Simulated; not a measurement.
# interstitial Si in Si: molecular dynamics

Aim: see whether the interstitial stays in its void or moves on. The start is relaxed first. Runs: 110 steps of 9 fs under a Langevin thermostat at 900 K; 170 steps of 2 fs under a Langevin thermostat at 1260 K. The host cell (diamond) has 16 atoms; the extra atom is the last.

Program: an electronic-structure code. Level of theory: DFT LDA, plane waves, PAW, scalar-relativistic, no spin polarisation. These are calculated values, not measurements.

## Step 1: The system as given

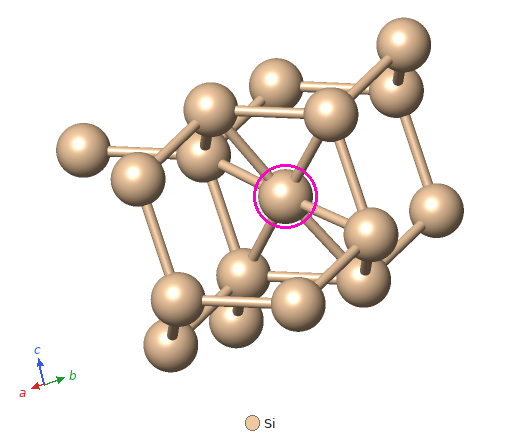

The starting structure, seen slightly off an axis (silicon light orange). Each atom of the cell is drawn once, at one copy chosen for all pictures, so bonds across the cell's faces may be missing. Ringed: Si17.

Coordinates:

```xyz
17
Lattice="0.0000 5.4300 5.4300 5.4300 0.0000 5.4300 5.4300 5.4300 0.0000" Properties=species:S:1:pos:R:3 pbc="T T T"
Si    0.0000    0.0000    0.0000
Si    1.3575    1.3575    1.3575
Si    2.7150    2.7150    0.0000
Si    4.0725    4.0725    1.3575
Si    2.7150    0.0000    2.7150
Si    4.0725    1.3575    4.0725
Si    5.4300    2.7150    2.7150
Si    6.7875    4.0725    4.0725
Si    0.0000    2.7150    2.7150
Si    1.3575    4.0725    4.0725
Si    2.7150    5.4300    2.7150
Si    4.0725    6.7875    4.0725
Si    2.7150    2.7150    5.4300
Si    4.0725    4.0725    6.7875
Si    5.4300    5.4300    5.4300
Si    6.7875    6.7875    6.7875
Si    8.7803    7.4764    7.4644
```

## Step 2: Preparing the start

input.yaml

```yaml
crystal:
  lattice:
    - [0.0, 5.43, 5.43]
    - [5.43, 0.0, 5.43]
    - [5.43, 5.43, 0.0]
  atoms:
    - { symbol: Si, position: [0.0, 0.0, 0.0] }
    - { symbol: Si, position: [0.125, 0.125, 0.125] }
    - { symbol: Si, position: [0.0, 0.0, 0.5] }
    - { symbol: Si, position: [0.125, 0.125, 0.625] }
    - { symbol: Si, position: [0.0, 0.5, 0.0] }
    - { symbol: Si, position: [0.125, 0.625, 0.125] }
    - { symbol: Si, position: [0.0, 0.5, 0.5] }
    - { symbol: Si, position: [0.125, 0.625, 0.625] }
    - { symbol: Si, position: [0.5, 0.0, 0.0] }
    - { symbol: Si, position: [0.625, 0.125, 0.125] }
    - { symbol: Si, position: [0.5, 0.0, 0.5] }
    - { symbol: Si, position: [0.625, 0.125, 0.625] }
    - { symbol: Si, position: [0.5, 0.5, 0.0] }
    - { symbol: Si, position: [0.625, 0.625, 0.125] }
    - { symbol: Si, position: [0.5, 0.5, 0.5] }
    - { symbol: Si, position: [0.625, 0.625, 0.625] }
    - { symbol: Si, position: [0.5672677, 0.8073956, 0.8095991] }
basis:
  ecutwfc: 420.0
kpoints:
  mp_grid: { grid: [2, 2, 2] }
hamiltonian:
  xc: lda
  pseudopotentials: { kind: paw, paw: { folder: soft_1 } }
scf:
  occupations: { method: fermi_dirac, width: 0.05 }
  lower_state_search: "off"
relax:
  f_tol: 0.08
  max_steps: 25
  adjacent_minimum: "off"
```

Command:

```
dft run input.yaml --threads 1 --pin off --max-ram 3072MiB --backend cpu --events-out ev --progress --plain --runs-dir out
```

Standard output, cut to the lines that bear on the results:

```text
Warning: <dir> the record states the generating functional pbe (its physics header spells it `PBE`), which answers neither for hamiltonian.xc's functional nor for the lda family's — results may be inconsistent (PPs are generated against a specific XC)
Warning: RAYON_NUM_THREADS=1 ignored (pool sized by the plan → 1); use --threads N
[...]
Pseudopotentials: kind: paw
Pseudopotential: Si, paw, valence charge 4, recommended cutoff 420 eV (normal), <dir>
Functional definition: SPW92
[...]
Crystal: 17 atoms, lattice volume = 320.206 Å³
Basis set: ecut = 420 eV, 6231 PW (Γ)
Bands: 51, of which v1, the nominal top of the filled ones, is band 34 counted from 1 (33 counted from 0)
Symmetry: 1 space group operations
Space group: P1 (ITA 1), of the structure as read, at distance tolerance 6.8e-5 Å
k-points: 8
[...]
SCF iter   1: F=—  HF=-10344.738970 eV  |F-HF|=—  |Δ(HF+E_count)|=         —  Δρ=4.64e-2  dr2=8.54e0  ethr=3.10e-3  ⟨swp⟩=9.6  Hψ=2512  notcnv=0  defer=31
[...]
relax step   1: F+E_penalty+E_count = -10342.11154355 eV  Δ(F+E_penalty+E_count) = +0.000e0 eV  max|allowed force component| = 2.345e0 eV/Å  Δτ_max = 0.0000 Å  (6 SCF iters, dr2 threshold 1.00e-4 eV, accepted)
[...]
relax step   5: F+E_penalty+E_count = -10342.98906140 eV  Δ(F+E_penalty+E_count) = -2.048e-3 eV  max|allowed force component| = 8.303e-3 eV/Å  Δτ_max = 0.0103 Å  (5 SCF iters, accepted)
[...]
relax step   6: F+E_penalty+E_count = -10342.98910865 eV  Δ(F+E_penalty+E_count) = -4.725e-5 eV  max|allowed force component| = 5.660e-3 eV/Å  Δτ_max = 0.0019 Å  (4 SCF iters, accepted)
[...]
SCF iter   2: F=—  HF=-10342.989135 eV  |F-HF|=—  |Δ(HF+E_count)|=   3.46e-5  Δρ=3.32e-5  dr2=3.20e-6  ethr=1.88e-8  ⟨swp⟩=1.1  Hψ=473  notcnv=0  defer=58
```

## Step 3: The output, continued: start relaxed

Output, continued:

```text
SCF iter   3: F=-10342.989135 eV  HF=-10342.989135 eV  |F-HF|=1.56e-8  |Δ(HF+E_count)|=   7.17e-7  Δρ=3.63e-6  dr2=4.41e-8  ethr=1.47e-10  ⟨swp⟩=3.9  Hψ=1653  notcnv=0
SCF 7 converged in 3 iterations: F = -10342.989135 eV  dr2 = 4.41e-8
relax step   7: F+E_penalty+E_count = -10342.98913454 eV  Δ(F+E_penalty+E_count) = -2.589e-5 eV  max|allowed force component| = 4.578e-3 eV/Å  Δτ_max = 0.0030 Å  (3 SCF iters, accepted)
SCF iter   1: F=—  HF=-10343.010970 eV  |F-HF|=—  |Δ(HF+E_count)|=         —  Δρ=4.00e-3  dr2=6.99e-2  ethr=8.00e-4  ⟨swp⟩=5.9  Hψ=1392  notcnv=0  defer=47
preconditioner: auto → Kerker (q_TF=auto, 2.107 Å⁻¹)  [metal: Δε(μ)=0.045 eV  Ē_g=7.893 eV  σ=0.050 eV  W_gap=0.21  n_scr=58 (ndim 8)  ℏωp=17.1 eV  f_vac=0.000  D(μ)=6.08/eV (n_scr^D=26)]
SCF iter   2: F=—  HF=-10342.999841 eV  |F-HF|=—  |Δ(HF+E_count)|=   1.11e-2  Δρ=2.36e-3  dr2=2.39e-2  ethr=1.03e-4  ⟨swp⟩=1.0  Hψ=472  notcnv=0  defer=56
SCF iter   3: F=—  HF=-10342.994314 eV  |F-HF|=—  |Δ(HF+E_count)|=   5.53e-3  Δρ=2.64e-4  dr2=5.23e-4  ethr=3.52e-5  ⟨swp⟩=2.0  Hψ=494  notcnv=0  defer=56
SCF iter   4: F=—  HF=-10342.994290 eV  |F-HF|=—  |Δ(HF+E_count)|=   2.36e-5  Δρ=1.29e-4  dr2=1.08e-4  ethr=7.69e-7  ⟨swp⟩=2.1  Hψ=583  notcnv=0  defer=56
SCF iter   5: F=—  HF=-10342.994276 eV  |F-HF|=—  |Δ(HF+E_count)|=   1.44e-5  Δρ=2.80e-5  dr2=7.09e-6  ethr=1.59e-7  ⟨swp⟩=2.5  Hψ=549  notcnv=0  defer=56
SCF iter   6: F=—  HF=-10342.994234 eV  |F-HF|=—  |Δ(HF+E_count)|=   4.16e-5  Δρ=9.36e-6  dr2=7.10e-7  ethr=1.04e-8  ⟨swp⟩=2.4  Hψ=532  notcnv=0  defer=56
SCF iter   7: F=-10342.994234 eV  HF=-10342.994234 eV  |F-HF|=1.33e-8  |Δ(HF+E_count)|=   1.07e-7  Δρ=1.72e-6  dr2=2.53e-8  ethr=1.47e-10  ⟨swp⟩=5.0  Hψ=1363  notcnv=0
SCF 8 converged in 7 iterations: F = -10342.994234 eV  dr2 = 2.53e-8
relax step   8: F+E_penalty+E_count = -10342.99423421 eV  Δ(F+E_penalty+E_count) = -5.100e-3 eV  max|allowed force component| = 1.221e-1 eV/Å  Δτ_max = 0.1993 Å  (7 SCF iters, accepted)
SCF iter   1: F=—  HF=-10343.018557 eV  |F-HF|=—  |Δ(HF+E_count)|=         —  Δρ=2.58e-3  dr2=3.18e-2  ethr=3.40e-4  ⟨swp⟩=5.1  Hψ=1232  notcnv=0  defer=58
preconditioner: auto → Resta (q_TF=auto, 2.107 Å⁻¹)  ε∞=5.7  [insulator: Δε(μ)=0.209 eV  Ē_g=7.886 eV  σ=0.050 eV  W_gap=0.50  n_scr=58 (ndim 8)  ℏωp=17.1 eV  f_vac=0.000  D(μ)=6.98/eV (n_scr^D=50)  ε∞_Penn≈5.7]
SCF iter   2: F=—  HF=-10343.012646 eV  |F-HF|=—  |Δ(HF+E_count)|=   5.91e-3  Δρ=1.39e-3  dr2=6.05e-3  ethr=4.68e-5  ⟨swp⟩=1.0  Hψ=472  notcnv=0  defer=58
preconditioner: auto → Kerker (q_TF=auto, 2.107 Å⁻¹)  [metal: Δε(μ)=0.025 eV  Ē_g=7.887 eV  σ=0.050 eV  W_gap=0.12  n_scr=58 (ndim 8)  ℏωp=17.1 eV  f_vac=0.000  D(μ)=6.84/eV (n_scr^D=50)]
SCF iter   3: F=—  HF=-10343.011292 eV  |F-HF|=—  |Δ(HF+E_count)|=   1.35e-3  Δρ=3.04e-4  dr2=2.84e-4  ethr=8.90e-6  ⟨swp⟩=2.1  Hψ=516  notcnv=0  defer=58
SCF iter   4: F=—  HF=-10343.011245 eV  |F-HF|=—  |Δ(HF+E_count)|=   4.73e-5  Δρ=4.72e-5  dr2=1.11e-5  ethr=4.17e-7  ⟨swp⟩=2.5  Hψ=609  notcnv=0  defer=58
SCF iter   5: F=-10343.011243 eV  HF=-10343.011243 eV  |F-HF|=2.09e-7  |Δ(HF+E_count)|=   1.17e-6  Δρ=1.18e-5  dr2=9.05e-7  ethr=1.43e-8  ⟨swp⟩=4.0  Hψ=1222  notcnv=0
SCF 9 converged in 5 iterations: F = -10343.011243 eV  dr2 = 9.05e-7
relax step   9: F+E_penalty+E_count = -10343.01124322 eV  Δ(F+E_penalty+E_count) = -1.701e-2 eV  max|allowed force component| = 1.476e-1 eV/Å  Δτ_max = 0.1146 Å  (5 SCF iters, dr2 threshold 9.76e-6 eV, accepted)
SCF iter   1: F=—  HF=-10343.023751 eV  |F-HF|=—  |Δ(HF+E_count)|=         —  Δρ=1.56e-3  dr2=1.33e-2  ethr=1.45e-4  ⟨swp⟩=4.4  Hψ=1010  notcnv=0  defer=61
preconditioner: auto → Resta (q_TF=auto, 2.107 Å⁻¹)  ε∞=5.7  [insulator: Δε(μ)=0.179 eV  Ē_g=7.884 eV  σ=0.050 eV  W_gap=0.52  n_scr=58 (ndim 8)  ℏωp=17.1 eV  f_vac=0.000  D(μ)=7.18/eV (n_scr^D=58)  ε∞_Penn≈5.7]
SCF iter   2: F=—  HF=-10343.021354 eV  |F-HF|=—  |Δ(HF+E_count)|=   2.40e-3  Δρ=7.93e-4  dr2=1.80e-3  ethr=1.96e-5  ⟨swp⟩=1.9  Hψ=498  notcnv=0  defer=58
SCF iter   3: F=—  HF=-10343.020980 eV  |F-HF|=—  |Δ(HF+E_count)|=   3.74e-4  Δρ=2.37e-4  dr2=1.59e-4  ethr=2.65e-6  ⟨swp⟩=2.5  Hψ=553  notcnv=0  defer=58
SCF iter   4: F=-10343.020951 eV  HF=-10343.020952 eV  |F-HF|=7.18e-7  |Δ(HF+E_count)|=   2.84e-5  Δρ=3.28e-5  dr2=3.85e-6  ethr=3.20e-8  ⟨swp⟩=3.0  Hψ=1564  notcnv=0
SCF 10 converged in 4 iterations: F = -10343.020951 eV  dr2 = 3.85e-6
relax step  10: F+E_penalty+E_count = -10343.02095094 eV  Δ(F+E_penalty+E_count) = -9.708e-3 eV  max|allowed force component| = 1.219e-1 eV/Å  Δτ_max = 0.0635 Å  (4 SCF iters, dr2 threshold 2.18e-5 eV, accepted)
SCF iter   1: F=—  HF=-10343.030308 eV  |F-HF|=—  |Δ(HF+E_count)|=         —  Δρ=2.60e-3  dr2=3.62e-2  ethr=4.92e-4  ⟨swp⟩=5.0  Hψ=1118  notcnv=0  defer=61
preconditioner: auto → Kerker (q_TF=auto, 2.107 Å⁻¹)  [metal: Δε(μ)=0.088 eV  Ē_g=7.882 eV  σ=0.050 eV  W_gap=0.38  n_scr=58 (ndim 8)  ℏωp=17.1 eV  f_vac=0.000  D(μ)=7.20/eV (n_scr^D=58)]
SCF iter   2: F=—  HF=-10343.024662 eV  |F-HF|=—  |Δ(HF+E_count)|=   5.65e-3  Δρ=1.48e-3  dr2=1.02e-2  ethr=5.33e-5  ⟨swp⟩=2.4  Hψ=503  notcnv=0  defer=55
SCF iter   3: F=—  HF=-10343.022408 eV  |F-HF|=—  |Δ(HF+E_count)|=   2.25e-3  Δρ=1.66e-4  dr2=1.21e-4  ethr=1.50e-5  ⟨swp⟩=2.1  Hψ=505  notcnv=0  defer=55
SCF iter   4: F=—  HF=-10343.022370 eV  |F-HF|=—  |Δ(HF+E_count)|=   3.77e-5  Δρ=4.47e-5  dr2=1.40e-5  ethr=1.78e-7  ⟨swp⟩=2.0  Hψ=615  notcnv=0  defer=55
SCF iter   5: F=-10343.022368 eV  HF=-10343.022368 eV  |F-HF|=3.51e-7  |Δ(HF+E_count)|=   2.15e-6  Δρ=1.02e-5  dr2=7.17e-7  ethr=1.49e-8  ⟨swp⟩=4.1  Hψ=1238  notcnv=0
SCF 11 converged in 5 iterations: F = -10343.022368 eV  dr2 = 7.17e-7
relax step  11: F+E_penalty+E_count = -10343.02236769 eV  Δ(F+E_penalty+E_count) = -1.417e-3 eV  max|allowed force component| = 7.102e-2 eV/Å  Δτ_max = 0.0933 Å  (5 SCF iters, dr2 threshold 1.01e-5 eV, accepted)
iter 1 solved again at ethr=1.05e-9 eV; its pass at ethr=3.10e-3 eV (dr2=7.17e-7 eV) is discarded
SCF iter   1: F=—  HF=-10343.022368 eV  |F-HF|=—  |Δ(HF+E_count)|=         —  Δρ=1.02e-5  dr2=7.17e-7  ethr=1.05e-9  ⟨swp⟩=1.0  Hψ=1008  notcnv=0  defer=55
preconditioner: auto → Kerker (q_TF=auto, 2.107 Å⁻¹)  [metal: Δε(μ)=0.064 eV  Ē_g=7.882 eV  σ=0.050 eV  W_gap=0.29  n_scr=58 (ndim 8)  ℏωp=17.1 eV  f_vac=0.000  D(μ)=7.41/eV (n_scr^D=58)]
SCF iter   2: F=—  HF=-10343.022368 eV  |F-HF|=—  |Δ(HF+E_count)|=   5.46e-8  Δρ=6.79e-6  dr2=3.60e-7  ethr=1.05e-9  ⟨swp⟩=1.0  Hψ=353  notcnv=0  defer=55
SCF iter   3: F=-10343.022368 eV  HF=-10343.022368 eV  |F-HF|=4.63e-9  |Δ(HF+E_count)|=   5.34e-8  Δρ=1.15e-6  dr2=8.83e-9  ethr=1.47e-10  ⟨swp⟩=3.0  Hψ=1499  notcnv=0
SCF 12 converged in 3 iterations: F = -10343.022368 eV  dr2 = 8.83e-9
relax step  12: F+E_penalty+E_count = -10343.02236792 eV  Δ(F+E_penalty+E_count) = -2.386e-7 eV  max|allowed force component| = 7.102e-2 eV/Å  Δτ_max = 0.0000 Å  (3 SCF iters, accepted)
SCF converged after 3 iterations
Free energy (F): -10343.022368 eV
Harris-Foulkes:  -10343.022368 eV  (|F-HF|=4.63e-9)
Internal energy: -10342.962727 eV  (E = F + TS)
E sigma→0 (E₀):  -10342.992547 eV
Entropy (-TS):   -0.059641 eV (-3.508 meV/atom)
Fermi energy:    6.988258 eV
--- Per-component energies (eV) ---
  E_band       = 102.051134
  E_kinetic    = 703.706057
  E_local      = -408.657501  (includes V_loc(G=0)·N_el)
  E_nonlocal   = 404.818378
  E_hartree    = 129.813263
  E_xc         = -957.048262
  E_vxc        = -823.179263  (∫ρ·V_xc dr)
  E_paw        = -8244.045048  (= ΣΔE_a)
  E_vpaw       = -34.263552  (= ΣTr[D̂ρ^β])
  E_aug_tail   = 0.000614  (compensation charges beyond the density's cutoff)
  E_ewald      = -1972.983850
  E_core_change = 1.433624  (= ΣΔE_core)
  E_smearing   = -0.059641  (= −TS)
  E_closure    = -0.000000  (closes the sum)
  Σ components = -10343.022368   (vs F -10343.022368, Δ=0.00e0)
--- Forces (eV/Å), atoms counted from 1 ---
  atom   1  Si    -0.01680535     0.01590744     0.01762152
  atom   2  Si    -0.02306135    -0.00371282    -0.01267814
  atom   3  Si     0.00389944    -0.00833325    -0.05875352
  atom   4  Si    -0.01124887     0.02723319    -0.02140181
  atom   5  Si    -0.00374363    -0.04049455    -0.00470057
  atom   6  Si    -0.00635930    -0.01720279     0.02887510
  atom   7  Si    -0.00777892     0.01490412     0.01137913
  atom   8  Si    -0.07102405     0.02479056     0.00580172
  atom   9  Si     0.03417137    -0.00256664     0.00639322
  atom  10  Si     0.01999143    -0.01168484    -0.00911565
  atom  11  Si     0.00764402    -0.00459633     0.01900246
  atom  12  Si     0.00990801     0.01475293     0.00442757
  atom  13  Si     0.00025490     0.01793090     0.00752957
  atom  14  Si     0.01062365    -0.00468935     0.02004939
  atom  15  Si     0.00449067     0.00973492     0.01628469
  atom  16  Si     0.03136888     0.00656635     0.01283102
  atom  17  Si     0.01767745    -0.03854146    -0.04354564
  max |Σ_I F_I| component: 8.37e-6 eV/Å
--- Relaxed structure (12 steps of the walk, 12 accepted, 0 SCFs on fresh bases) ---
  F+E_penalty+E_count = -10343.02236792 eV   max|allowed force component| = 7.102e-2 eV/Å
  atoms:
    - { symbol: Si, position: [0.01945219225350546, -0.006335386494601419, -0.006379310698728986] }
    - { symbol: Si, position: [0.13466131398380726, 0.1226259044973262, 0.12133559070428751] }
    - { symbol: Si, position: [-0.002145061837073855, 0.01858605377020767, 0.4920601193345173] }
    - { symbol: Si, position: [0.13313370174040268, 0.12478930916076342, 0.6216724627163723] }
    - { symbol: Si, position: [-0.003348675848861171, 0.49336971555720377, 0.017383793473851467] }
    - { symbol: Si, position: [0.13249534486901168, 0.6217009514777112, 0.12445238157493727] }
    - { symbol: Si, position: [-0.006034919536439448, 0.49592268125790406, 0.4957186809834546] }
    - { symbol: Si, position: [0.053203999519601475, 0.6510552441904649, 0.6496227104806873] }
    - { symbol: Si, position: [0.5068189712660862, -0.0009248323297962324, 0.00016127607566940316] }
    - { symbol: Si, position: [0.6471023968552321, 0.11660435257047436, 0.117230495613939] }
    - { symbol: Si, position: [0.5054072000036403, -0.0005395493688085673, 0.4919743414983815] }
    - { symbol: Si, position: [0.6234605185512131, 0.16075168975451715, 0.6051903937346161] }
    - { symbol: Si, position: [0.5048141376296271, 0.4912601127836783, 0.0006489300005026455] }
    - { symbol: Si, position: [0.6223031878900391, 0.6044218627186544, 0.1615304975833699] }
    - { symbol: Si, position: [0.434516057549904, 0.5201513409640033, 0.5213427844490637] }
    - { symbol: Si, position: [0.6197220001131483, 0.6075366221666447, 0.6094638882666139] }
    - { symbol: Si, position: [0.6417053349971561, 0.7864195273236533, 0.7861900642084658] }
```

Run time: 61 s. Hardware: 1 thread of Intel Xeon Platinum 8259CL at 2.50GHz (Skylake/Cascade Lake), shared host; peak memory 0.5 GiB.

Step by step:

```csv
step,energy from step 1 (eV/cell),largest force component (eV/Å)
1,0.0000,2.3448
2,-0.6464,1.0410
3,-0.8540,0.3692
4,-0.8755,0.0848
5,-0.8775,0.0083
6,-0.8776,0.0057
7,-0.8776,0.0046
8,-0.8827,0.1221
9,-0.8997,0.1476
10,-0.9094,0.1219
11,-0.9108,0.0710
12,-0.9108,0.0710
```

Step 1 is the start. Step 12 solves the same geometry again.

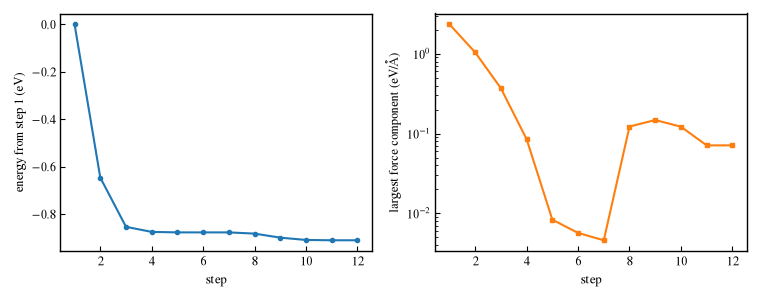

How energy and force went from step to step.

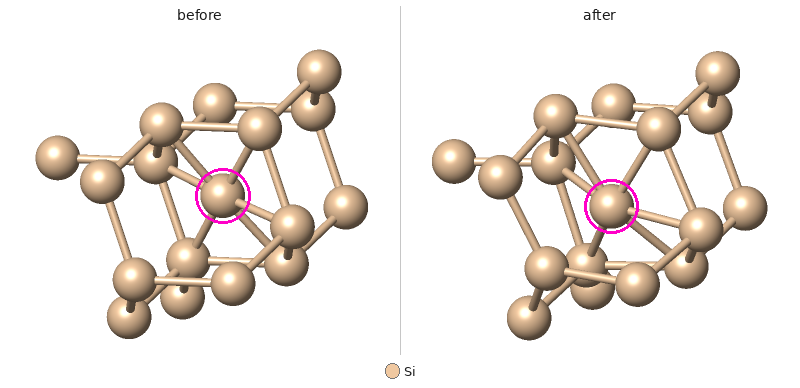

The structure before (left) and after (right), drawn at the same scale. Each atom of the cell is drawn once, at one copy chosen for all pictures, so bonds across the cell's faces may be missing.

Largest move: Si17, 0.47 Å.

## Step 4: Run 1

110 steps of 9 fs under a Langevin thermostat at 900 K, from the relaxed start.

input.yaml

```yaml
crystal:
  lattice:
    - [0.0, 5.43, 5.43]
    - [5.43, 0.0, 5.43]
    - [5.43, 5.43, 0.0]
  atoms:
    - { symbol: Si, position: [0.01945219, -0.00633539, -0.00637931] }
    - { symbol: Si, position: [0.13466131, 0.1226259, 0.12133559] }
    - { symbol: Si, position: [-0.00214506, 0.01858605, 0.49206012] }
    - { symbol: Si, position: [0.1331337, 0.12478931, 0.62167246] }
    - { symbol: Si, position: [-0.00334868, 0.49336972, 0.01738379] }
    - { symbol: Si, position: [0.13249534, 0.62170095, 0.12445238] }
    - { symbol: Si, position: [-0.00603492, 0.49592268, 0.49571868] }
    - { symbol: Si, position: [0.053204, 0.65105524, 0.64962271] }
    - { symbol: Si, position: [0.50681897, -0.00092483, 0.00016128] }
    - { symbol: Si, position: [0.6471024, 0.11660435, 0.1172305] }
    - { symbol: Si, position: [0.5054072, -0.00053955, 0.49197434] }
    - { symbol: Si, position: [0.62346052, 0.16075169, 0.60519039] }
    - { symbol: Si, position: [0.50481414, 0.49126011, 0.00064893] }
    - { symbol: Si, position: [0.62230319, 0.60442186, 0.1615305] }
    - { symbol: Si, position: [0.43451606, 0.52015134, 0.52134278] }
    - { symbol: Si, position: [0.619722, 0.60753662, 0.60946389] }
    - { symbol: Si, position: [0.64170533, 0.78641953, 0.78619006] }
basis:
  ecutwfc: 420.0
kpoints:
  mp_grid: { grid: [2, 2, 2] }
hamiltonian:
  xc: lda
  pseudopotentials: { kind: paw, paw: { folder: soft_1 } }
scf:
  occupations: { method: fermi_dirac, width: 0.05 }
  lower_state_search: "off"
  max_iter: 60
md:
  timestep: 9.0
  n_steps: 110
  ensemble: nvt_langevin
  temperature: 900.0
  initial_velocities: maxwell_boltzmann
  seed: 450296
  friction: 0.01
```

Command:

```
dft run input.yaml --threads 1 --pin off --max-ram 3072MiB --backend cpu --events-out ev --progress --plain --runs-dir out
```

Standard output, cut to the lines that bear on the results:

```text
Warning: md: disabling space-group detection — thermal motion breaks the input geometry's symmetry, so no spatial operation reduces the k-mesh or symmetrises the density; time reversal is kept, so that k and −k are solved as one point where they differ and the mesh holds both, and exact [...]
Warning: <dir> the record states the generating functional pbe (its physics header spells it `PBE`), which answers neither for hamiltonian.xc's functional nor for the lda family's — results may be inconsistent (PPs are generated against a specific XC)
Warning: RAYON_NUM_THREADS=1 ignored (pool sized by the plan → 1); use --threads N
[...]
[... 1 set-up line as earlier in the session ...]
[...]
md step     0: t =     0.00 fs  T =   847.1 K  F+E_penalty+E_count = -10343.02236793 eV  E_kin = 1.861344 eV  (8 SCF iters)
[...]
md step     6: t =    54.00 fs  T =   457.8 K  F+E_penalty+E_count = -10341.53093483 eV  E_kin = 1.005962 eV  (7 SCF iters)
[...]
md step    12: t =   108.00 fs  T =   527.1 K  F+E_penalty+E_count = -10341.92354572 eV  E_kin = 1.158247 eV  (7 SCF iters)
[...]
md step    18: t =   162.00 fs  T =   584.3 K  F+E_penalty+E_count = -10341.67267104 eV  E_kin = 1.283984 eV  (7 SCF iters)
[...]
md step    23: t =   207.00 fs  T =   863.6 K  F+E_penalty+E_count = -10341.45469994 eV  E_kin = 1.897772 eV  (7 SCF iters)
md step    24: t =   216.00 fs  T =   606.3 K  F+E_penalty+E_count = -10341.07684787 eV  E_kin = 1.332198 eV  (7 SCF iters)
```

## Step 5: The log goes on: dynamics from the start

The log, continued, cut to the lines that bear on the results:

```text
md step    25: t =   225.00 fs  T =   711.9 K  F+E_penalty+E_count = -10341.04348417 eV  E_kin = 1.564395 eV  (7 SCF iters)
[...]
md step    43: t =   387.00 fs  T =   898.7 K  F+E_penalty+E_count = -10340.60979725 eV  E_kin = 1.974820 eV  (7 SCF iters)
[...]
md step    61: t =   549.00 fs  T =   805.6 K  F+E_penalty+E_count = -10340.74682320 eV  E_kin = 1.770191 eV  (7 SCF iters)
[...]
  atom   3  Si    -0.42765278     0.68407693    -1.37704361
  atom   4  Si     0.57881307     1.13871349     0.11524413
  atom   5  Si     0.54378089    -0.49601250     0.21612912
  atom   6  Si    -0.96449982     0.17836707     1.04467656
  atom   7  Si     0.47458659    -0.13048454    -0.23369391
  atom   8  Si    -0.29259186    -0.81942954     0.07598665
[...]
--- MD trajectory: 110 steps, t = 0.0 → 990.0 fs ---
  final state: T = 695.2 K   F+E_penalty+E_count = -10340.65993000 eV   E_kin = 1.527705 eV
```

Wall time 14 min (1 thread of Intel Xeon Platinum 8259CL at 2.50GHz (Skylake/Cascade Lake), shared host); peak memory 0.57 GiB.

[end of part 1 of 3]
